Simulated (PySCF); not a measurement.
**NMR shielding calculation, with input and output: C4H8OSi2**

System: C4H8OSi2, SMILES CC(=O)[SiH2]C#C[SiH3].
Method: GIAO PBE/6-31++G** NMR shielding, non-relativistic, gas phase (PySCF 2.14.0).

The geometry comes from this level: GFN2-xTB. It belongs to a series of runs on one base structure; here: PBE/6-31++G**; grid level 1. Figures and captions count atoms from 1; the log counts them from 0 in places.

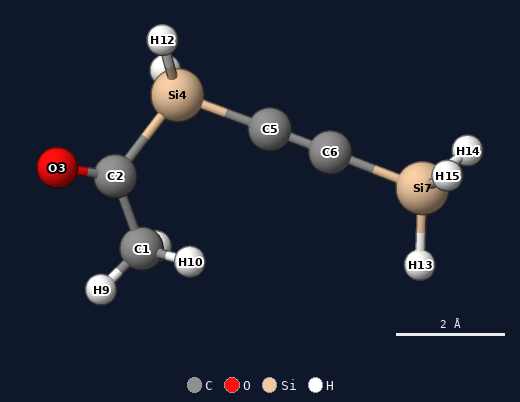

**Figure 1.** The structure as given in the input (ball-and-stick view, seen on its broad side; atoms are numbered from 1 in the order of the input). Bond lengths as drawn: C–C 1.21 to 1.51 Å, C–H 1.09 Å, C–O 1.21 Å, C–Si 1.85 to 1.93 Å and H–Si 1.46 to 1.47 Å.

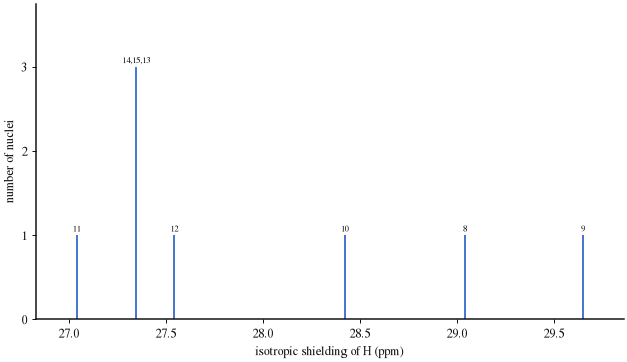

**Figure 2.** Isotropic shieldings of the hydrogen nuclei in this fixed geometry, labelled by atom number; shielding grows to the right, so chemical shift grows to the left. The least shielded is H11 (27.0 ppm), the most shielded H9 (29.7 ppm).

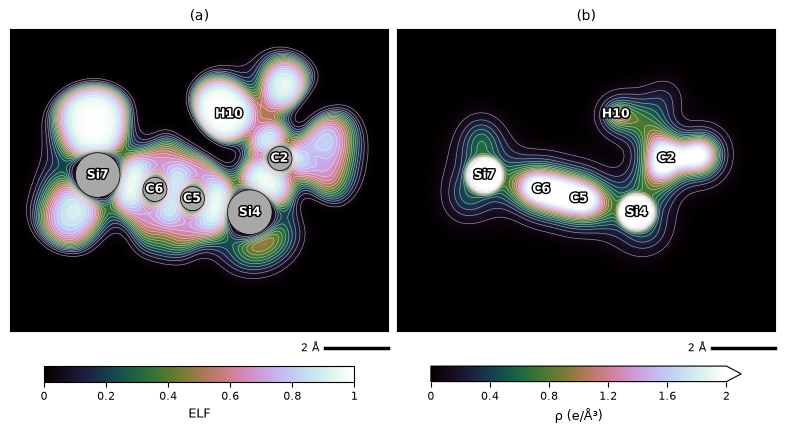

**Figure 3.** (a) electron localisation function; (b) electron density on the plane of atoms C2, Si4 and C5. Grey discs, where drawn, cover atomic cores.

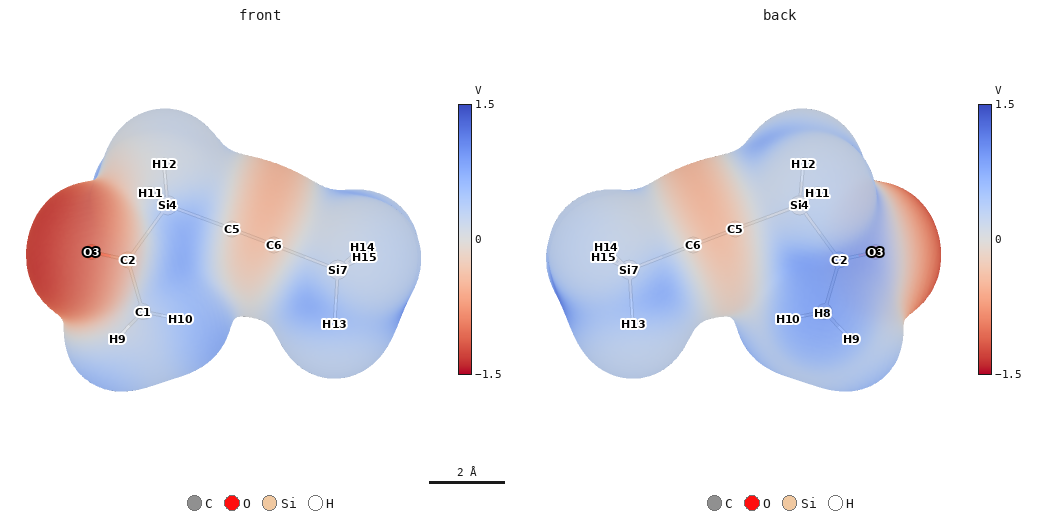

**Figure 4.** The molecular electrostatic potential painted on the density surface at 0.001 e/bohr³, seen at a tilt and from behind; red is negative and blue positive.

These pictures come from the run below.

## The input
```
{"job": {"kind": "nmr", "xc": "PBE", "basis": "6-31++G**", "pop": false, "grid": 1}, "charge": 0, "multiplicity": 1}
C     -2.138709    -0.781309     0.642329
C     -2.209676     0.722282     0.654727
O     -3.105080     1.321993     1.205268
Si    -0.823579     1.691700    -0.277909
C      0.710815     0.673979    -0.114655
C      1.710604    -0.001588     0.000742
Si     3.230693    -1.045064     0.166080
H     -2.083321    -1.129407    -0.387478
H     -3.000181    -1.221556     1.140997
H     -1.221550    -1.089130     1.142125
H     -1.210825     1.767983    -1.691634
H     -0.660122     3.007094     0.336149
H      2.801840    -2.429098     0.389107
H      3.995143    -0.928423    -1.077817
H      3.999535    -0.551466     1.310471
```

The first line tells a small driver script what to run in PySCF; the rest is the geometry in Å.

Command:
```bash
OMP_NUM_THREADS=1 python <driver script> task.json out
```

## Log
```
final grid: 58504 points
cycle   1  E = -810.5854203019  dE =  5.720e-01  |g| = 8.665e-01  |ddm| = 1.594e+01
cycle   2  E = -808.9880601236  dE =  1.597e+00  |g| = 2.618e+00  |ddm| = 5.862e+01
cycle   3  E = -810.6935579320  dE = -1.705e+00  |g| = 4.802e-01  |ddm| = 5.147e+01
cycle   4  E = -810.7521427135  dE = -5.858e-02  |g| = 1.729e-01  |ddm| = 6.020e+00
cycle   5  E = -810.7597674117  dE = -7.625e-03  |g| = 4.164e-02  |ddm| = 1.055e+00
cycle   6  E = -810.7599016290  dE = -1.342e-04  |g| = 4.082e-02  |ddm| = 4.050e-01
cycle   7  E = -810.7603188165  dE = -4.172e-04  |g| = 9.522e-03  |ddm| = 9.719e-02
cycle   8  E = -810.7603415520  dE = -2.274e-05  |g| = 2.741e-03  |ddm| = 5.214e-02
cycle   9  E = -810.7603436060  dE = -2.054e-06  |g| = 6.757e-04  |ddm| = 1.366e-02
cycle  10  E = -810.7603437097  dE = -1.037e-07  |g| = 2.728e-04  |ddm| = 5.545e-03
cycle  11  E = -810.7603437297  dE = -2.006e-08  |g| = 7.429e-05  |ddm| = 2.467e-03
cycle  12  E = -810.7603437315  dE = -1.753e-09  |g| = 1.387e-05  |ddm| = 5.662e-04
cycle  13  E = -810.7603437316  dE = -5.048e-11  |g| = 7.587e-06  |ddm| = 1.648e-04
converged SCF energy = -810.7603437316

GIAO shielding tensors (ppm)
atom      isotropic    diamagn.    paramagn.     s11        s22        s33       span
  0 C      154.987     257.945    -102.959    125.612    145.693    193.655     68.043
  1 C      -30.479     261.354    -291.832   -121.216    -72.035    101.815    223.031
  2 O     -397.260     379.647    -776.906  -1134.112   -388.518    330.851   1464.963
  3 Si     475.786     901.620    -425.834    426.845    481.178    519.334     92.489
  4 C       90.844     230.774    -139.930      2.804     12.305    257.422    254.618
  5 C       91.830     229.888    -138.058      8.712     14.293    252.486    243.774
  6 Si     475.529     904.372    -428.844    465.249    476.962    484.375     19.127
  7 H       29.045      31.508      -2.463     26.590     29.693     30.852      4.262
  8 H       29.653      31.109      -1.457     27.426     27.837     33.695      6.268
  9 H       28.424      30.865      -2.440     24.646     29.416     31.210      6.563
 10 H       27.041      31.839      -4.797     24.406     25.790     30.928      6.522
 11 H       27.545      30.779      -3.234     24.174     26.086     32.375      8.201
 12 H       27.359      32.303      -4.943     24.065     25.996     32.017      7.952
 13 H       27.331      31.563      -4.232     24.030     25.688     32.275      8.245
 14 H       27.354      31.445      -4.091     24.073     25.712     32.276      8.203
```

## Results in brief

- outcome: converged
- total energy: −810.760344 hartree
- HOMO: −5.50 eV
- LUMO: −2.40 eV
- dipole moment: 2.73 D
- isotropic shielding, C: −30.5 to 155.0 ppm
- isotropic shielding, O: −397.3 ppm
- isotropic shielding, Si: 475.5 to 475.8 ppm
- isotropic shielding, H: 27.0 to 29.7 ppm
- hardware: 1 CPU thread, shared host
- wall time: 29 s
- peak memory: 0.72 GiB

Settings chosen away from the usual ones: PBE/6-31++G**; grid level 1.

Hardware used: one thread of Arm Neoverse V2. The machine was shared with other jobs.
